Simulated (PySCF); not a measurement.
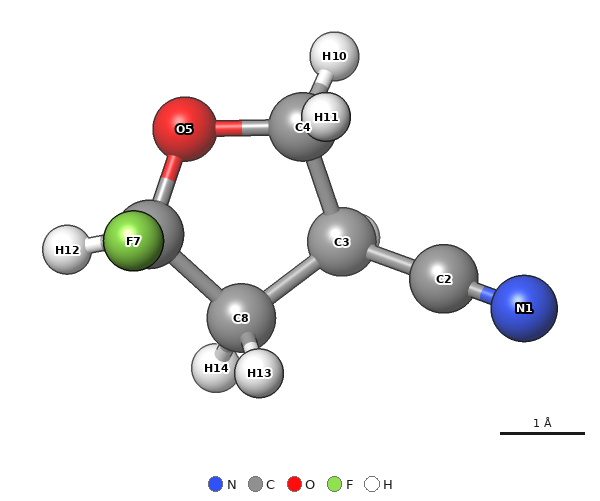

Figure 1. The structure (ball-and-stick view, seen on its broad side; atoms are numbered from 1 in the order of the input). Bond lengths as drawn: C–C 1.44 to 1.55 Å, C–F 1.39 Å, C–H 1.09 to 1.10 Å, C–N 1.14 Å and C–O 1.37 to 1.42 Å.

## NMR shielding calculation of C₅H₆FNO

The run: NMR shielding calculation of C₅H₆FNO. Method and program: GIAO CAM-B3LYP/6-311+G(2d,p) NMR shielding, non-relativistic, gas phase (PySCF 2.14.0).

The geometry comes from this level: GFN2-xTB. Figures and captions count atoms from 1; the log counts them from 0 in places.

Input
```
{"job": {"kind": "nmr", "xc": "CAM-B3LYP", "basis": "6-311+G(2d,p)", "pop": false}, "charge": 0, "multiplicity": 1}
N      2.385653    -2.048484    -0.096185
C      1.622440    -1.234373    -0.339930
C      0.651823    -0.212321    -0.636975
C      0.791739     1.016578     0.289090
O     -0.518259     1.552271     0.365856
C     -1.391848     0.497535     0.438953
F     -1.537129     0.096451     1.758662
C     -0.797004    -0.671516    -0.366358
H      0.770400     0.090981    -1.682029
H      1.446748     1.791342    -0.107322
H      1.139059     0.711848     1.284633
H     -2.386744     0.827344     0.121555
H     -0.828447    -1.579688     0.236243
H     -1.349109    -0.838441    -1.288360
```

The first line tells a small driver script what to run in PySCF; the rest is the geometry in Å.

Run as:
```bash
OMP_NUM_THREADS=1 python <driver script> task.json out
```

What the program printed
```
coarse grid: 12384 points
cycle   1  E = -423.7268771340  dE =  1.477e+00  |g| = 9.074e-01  |ddm| = 4.388e+00
cycle   2  E = -423.5528092811  dE =  1.741e-01  |g| = 1.368e+00  |ddm| = 2.257e+00
cycle   3  E = -423.8808654049  dE = -3.281e-01  |g| = 1.557e-01  |ddm| = 1.106e+00
cycle   4  E = -423.8842245753  dE = -3.359e-03  |g| = 8.734e-02  |ddm| = 1.861e-01
cycle   5  E = -423.8856600710  dE = -1.435e-03  |g| = 1.280e-02  |ddm| = 9.310e-02
cycle   6  E = -423.8856908946  dE = -3.082e-05  |g| = 3.956e-03  |ddm| = 1.903e-02
cycle   7  E = -423.8856944352  dE = -3.541e-06  |g| = 6.709e-04  |ddm| = 6.309e-03
final grid: 122080 points
cycle   8  E = -423.8957896384  dE = -4.609e-05  |g| = 5.297e-03  |ddm| = 8.949e-02
cycle   9  E = -423.8957881769  dE =  1.462e-06  |g| = 6.210e-03  |ddm| = 1.064e-02
cycle  10  E = -423.8957944805  dE = -6.304e-06  |g| = 6.777e-04  |ddm| = 4.448e-03
cycle  11  E = -423.8957945266  dE = -4.616e-08  |g| = 4.583e-04  |ddm| = 8.834e-04
cycle  12  E = -423.8957945644  dE = -3.774e-08  |g| = 1.241e-04  |ddm| = 4.968e-04
cycle  13  E = -423.8957945675  dE = -3.163e-09  |g| = 3.034e-05  |ddm| = 1.596e-04
cycle  14  E = -423.8957945677  dE = -2.032e-10  |g| = 6.132e-06  |ddm| = 4.877e-05
```

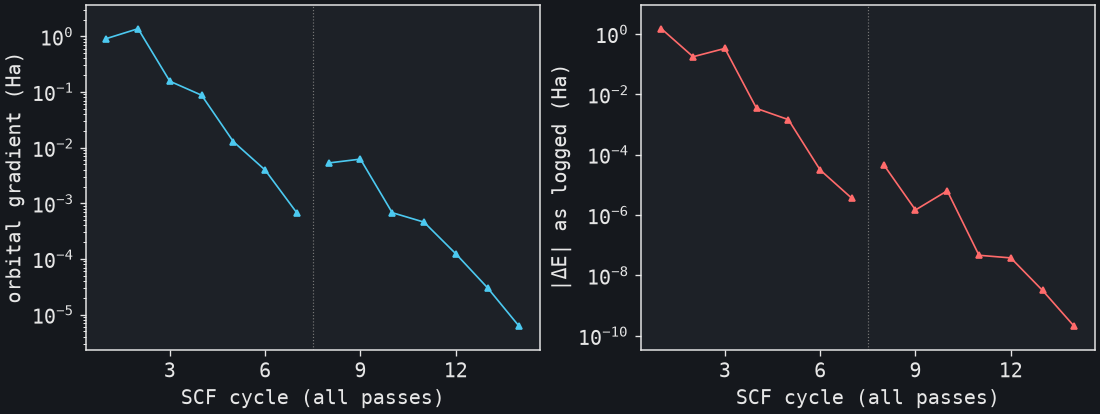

Figure 2. Convergence of the self-consistent field: orbital gradient and size of the energy change against the SCF cycle. The dotted line marks the change from a coarse to the final integration grid. The first 7 cycles use a coarse grid, the final grid takes over at cycle 8, and the field converges after 14 cycles in all.

```
converged SCF energy = -423.8957945677

GIAO shielding tensors (ppm)
atom      isotropic    diamagn.    paramagn.     s11        s22        s33       span
  0 N      -24.367     318.636    -343.003   -186.757   -178.903    292.560    479.317
  1 C       62.706     274.588    -211.882    -56.359    -51.388    295.865    352.224
  2 C      159.874     233.605     -73.731    134.923    167.519    177.180     42.256
  3 C      111.904     242.526    -130.622     66.834    107.701    161.177     94.343
  4 O      208.502     366.813    -158.311    147.923    191.662    285.922    137.998
  5 C       69.376     239.947    -170.571     40.018     73.894     94.216     54.198
  6 F      304.134     455.905    -151.771    197.386    340.452    374.562    177.176
  7 C      143.154     239.357     -96.203    111.126    146.332    172.004     60.878
  8 H       29.096      27.484       1.612     25.563     26.495     35.232      9.669
  9 H       27.622      29.840      -2.219     23.493     27.120     32.252      8.759
 10 H       27.586      30.453      -2.867     23.404     27.370     31.985      8.581
 11 H       25.844      27.599      -1.756     22.764     24.801     29.966      7.202
 12 H       29.507      30.129      -0.622     25.739     29.003     33.780      8.041
 13 H       29.359      29.008       0.351     25.206     28.090     34.782      9.577
```

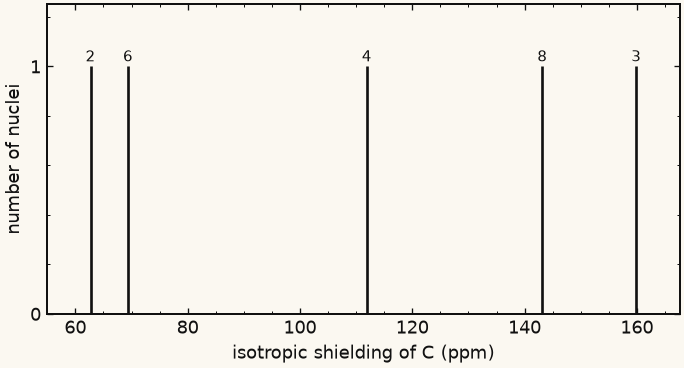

Figure 3. Isotropic shieldings of the carbon nuclei in this fixed geometry, labelled by atom number; shielding grows to the right, so chemical shift grows to the left. The least shielded is C2 (62.7 ppm), the most shielded C3 (159.9 ppm).

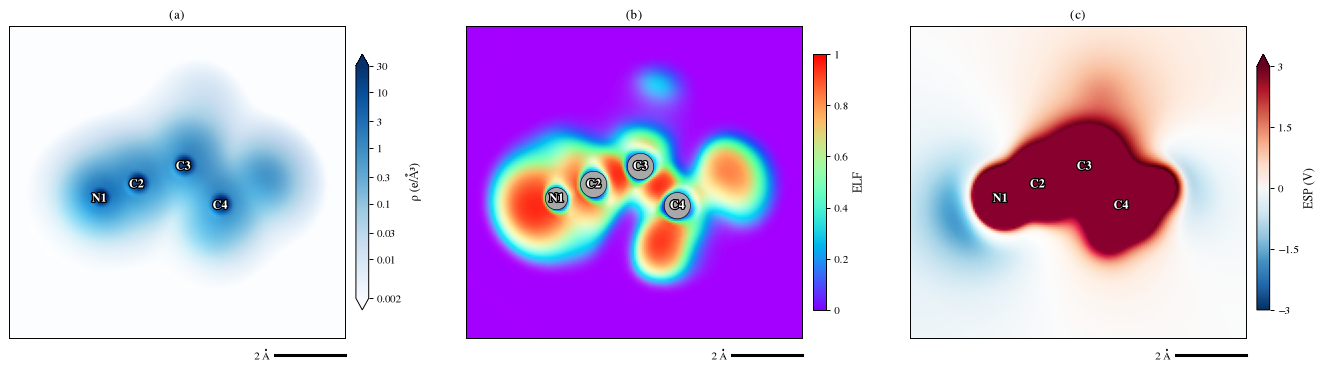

Figure 4. (a) electron density; (b) electron localisation function; (c) molecular electrostatic potential on the plane of atoms C2, C3 and C4. Grey discs, where drawn, cover atomic cores. C–C (1.55 Å): ρ at the midpoint is about 1.6 e/Å³; the ELF peaks at about 0.95 between the atoms, which marks a covalent bond.

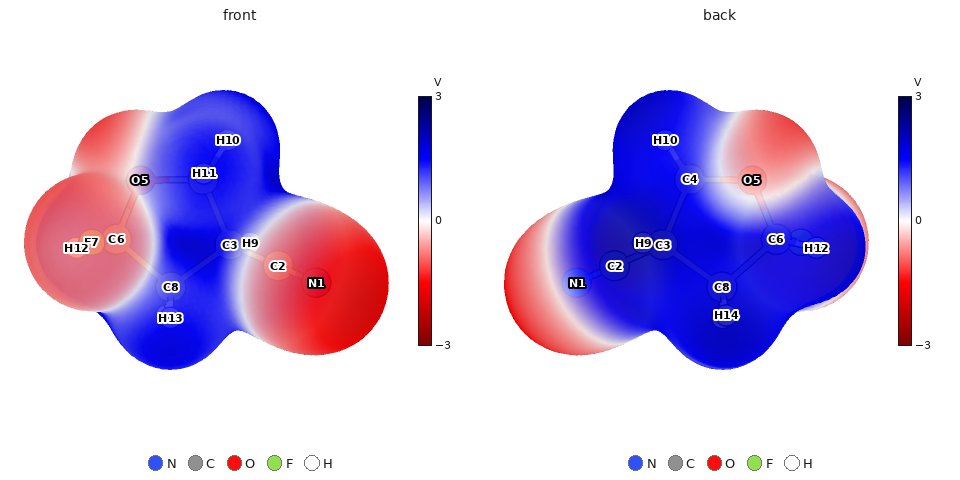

Figure 5. The electrostatic potential painted on the density surface at 0.004 e/bohr³, seen at a tilt and from behind; the colour scale runs from red (negative) to blue (positive). A positive charge is drawn to the negative regions and a negative charge to the positive ones. Its dipole moment is 3.65 D.

Summary

| quantity | value |
| --- | --- |
| outcome | converged |
| total energy | −423.895795 hartree |
| HOMO | −10.47 eV |
| LUMO | 0.38 eV |
| dipole moment | 3.65 D |
| isotropic shielding, N | −24.4 ppm |
| isotropic shielding, C | 62.7 to 159.9 ppm |
| isotropic shielding, O | 208.5 ppm |
| isotropic shielding, F | 304.1 ppm |
| isotropic shielding, H | 25.8 to 29.5 ppm |
| hardware | 1 CPU thread, shared host |
| wall time | 54 s |
| peak memory | 1.1 GiB |

Settings chosen away from the usual ones: CAM-B3LYP/6-311+G(2d,p).

Hardware: one thread of Intel Xeon Platinum 8488C. The machine was shared with other jobs.
